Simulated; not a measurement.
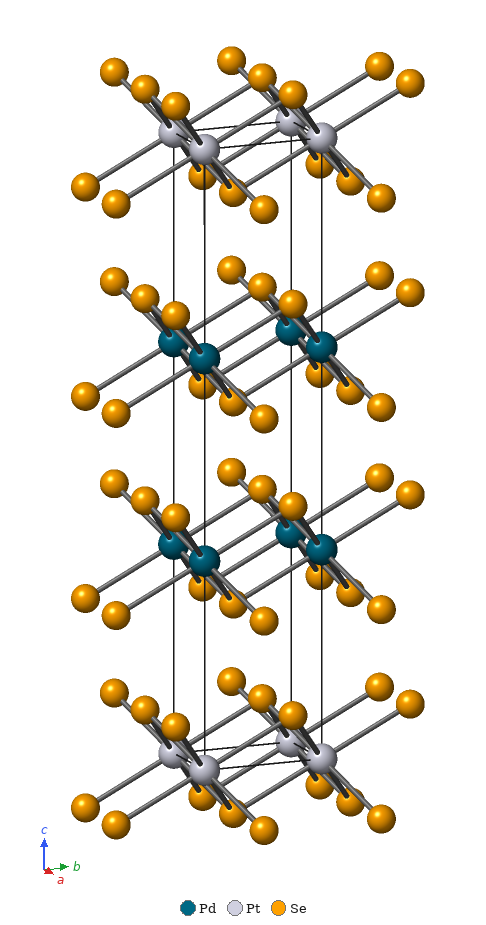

A ball-and-stick rendering, viewed slightly off an axis. Atoms at the boundary of the conventional unit cell (the box) are drawn once for each face, edge or corner they touch. Some neighbours outside the box are added. Cell: a = 3.80 Å, b = 3.80 Å, c = 15.19 Å, α = 90.00°, β = 90.00°, γ = 120.00°.

Provenance: a structure type filled with these elements by a generator (whether the compound takes this form wasn't checked). Earlier steps of the study may have refined or changed the cell and positions. It was run through an electronic-structure code as a DFT input.

**Notes on the structure:**

The stoichiometry is Pd₂PtSe₆. It is primitive hexagonal, space group P-3m1 (No. 164). Counting shared atoms by their share gives 2 Pd, 1 Pt, 6 Se, or 9 atoms. Each Pd has six Se in a distorted octahedral arrangement at about 2.5 Å. The Pt atoms are each bonded to six Se in a distorted octahedral arrangement at about 2.5 Å. Se takes three kinds of site: 2d with three Pt in a trigonal pyramidal arrangement at about 2.5 Å; 2d with three Pd in a trigonal pyramidal arrangement at about 2.5 Å; 2d with three Pd in a trigonal pyramidal arrangement at about 2.5 Å. The bonds build PdSe2 and PtSe2 layers parallel to (001).

Calculation details: DFT PBE, scalar-relativistic, plane waves, PAW; wavefunction cutoff 420 eV, Brillouin-zone sampling on a 12×12×4 mesh, Gaussian smearing of 0.1 eV, no spin polarisation.

**What is the electronic character?**

A metal: bands cross the Fermi level.

**What net charge does each kind of atom have (Bader)?**

Pd +0.22 e; Pt +0.08 e; Se -0.13 to -0.03 e.

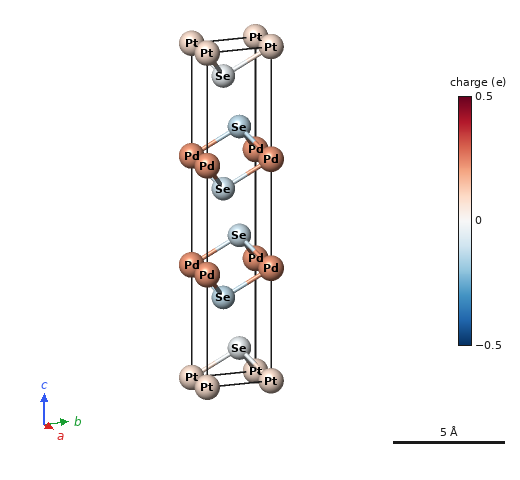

The atoms coloured by those charges. The run's cell of 9 atoms is drawn.

**Is this the optimised geometry for these settings?**

Yes. All forces vanish to within 0.01 eV/Å. The pressure is 0.0 GPa, close to zero.

Timing: the PBE single point behind this (9 atoms in its input) needed 5.7 min (wall time) on one thread of Intel Xeon at 2.7 GHz, with a peak memory of 1.6 GiB. Command: `dft run input.yaml --threads 1 --pin off --max-ram 2560MiB --backend cpu --events-out ev --progress --plain --runs-dir out`. The host was shared, so the time is rough. The program was a development build.
